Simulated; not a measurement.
# Honeycomb SbBi bilayer: how its atoms lie

Honeycomb SbBi bilayer; a = 4.292 Å in the plane. Cell and atoms were relaxed with r²SCAN with D4 dispersion.

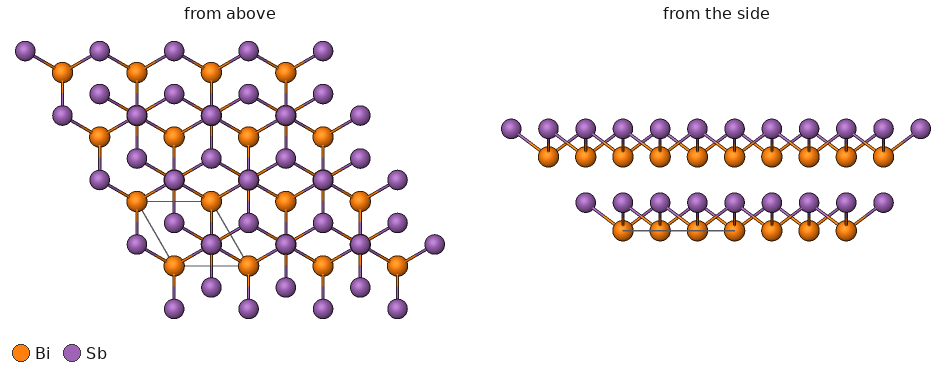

Two layers lie on one another. The gap between them, from the highest nuclei of one to the lowest of the next, measures 2.64 Å, and no bonds cross it. The closest atoms on its two sides are 3.62 Å apart. Around each Bi lie three Sb, 2.96 Å away.

Cost of the run (cell relaxation, r2SCAN-D4, BiSb, 4 atoms, k-mesh 12×12×1, cutoff 500 eV): 3.3 min of wall time on 8 threads of Intel Xeon Platinum 8259CL at 2.50GHz (Skylake/Cascade Lake), shared host.
